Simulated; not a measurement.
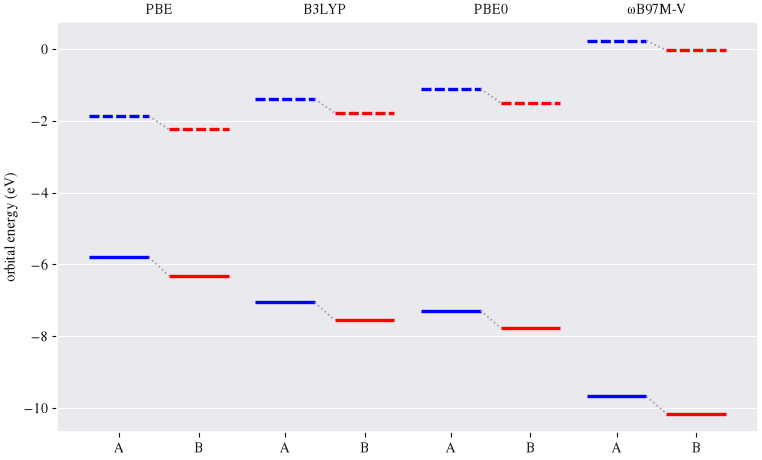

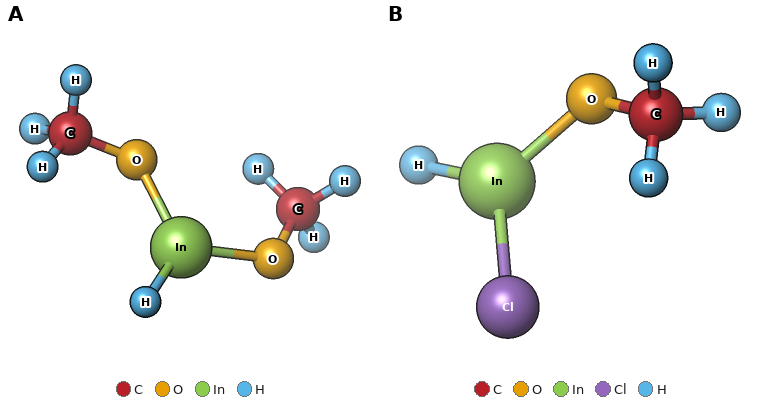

One change: A, C₂H₇InO₂ (SMILES C[O][InH][O]C), becomes B, CH₄ClInO (SMILES C[O][InH][Cl]). CH₃O (bound through O) on In is replaced by Cl. HOMO (solid) and LUMO (dashed) computed in def2-TZVPP at PBE0-D4/def2-TZVP geometries, both minima by their frequencies, gas phase. Empty levels above zero depend strongly on the basis.

### What does the change do to HOMO and LUMO?

PBE: the HOMO falls by 0.52 eV, the LUMO falls by 0.38 eV, and the separation goes from 3.94 to 4.08 eV. B3LYP: the HOMO falls by 0.49 eV, the LUMO falls by 0.39 eV, and the separation goes from 5.67 to 5.77 eV. PBE0: the HOMO falls by 0.49 eV, the LUMO falls by 0.39 eV, and the separation goes from 6.18 to 6.27 eV. ωB97M-V: the HOMO falls by 0.48 eV, the LUMO falls by 0.26 eV, and the separation goes from 9.91 to 10.12 eV.

### Do the functionals agree on the effect?

They agree on the direction for both levels; the HOMO shift lies between −0.52 and −0.48 eV and the LUMO shift between −0.39 and −0.26 eV, while the separations themselves differ by up to 6.0 eV between functionals.

Note: core potentials past krypton; spin-orbit coupling is left out, and with In it can shift these values; one conformer of each flexible molecule.
